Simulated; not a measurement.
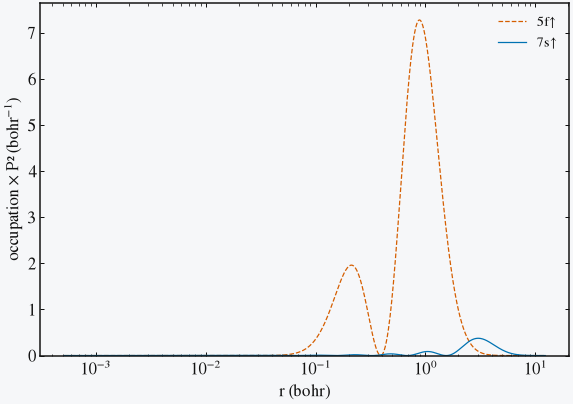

A free Bk atom; electrons: [Rn] 5f7 6d2 7s2 (high spin). The calculation used the in-house radial solver at this level: scalar-relativistic Kohn-Sham, BLYP, spin-polarised, spherical densities, point nucleus.

The plot shows the radial probability densities P² of 7s up and 5f up, each times its occupation.

Q: Read the plot.

Answer: 5f up: outer maximum at 0.883 bohr, ⟨r⟩ = 1.13 bohr, 1 node, eigenvalue −12.7 eV; 7s up: outer maximum at 3.03 bohr, ⟨r⟩ = 3.56 bohr, 6 nodes, eigenvalue −5.20 eV.

Time and hardware: the run behind this took 0.51 s (wall time) on one thread (processor not recorded).
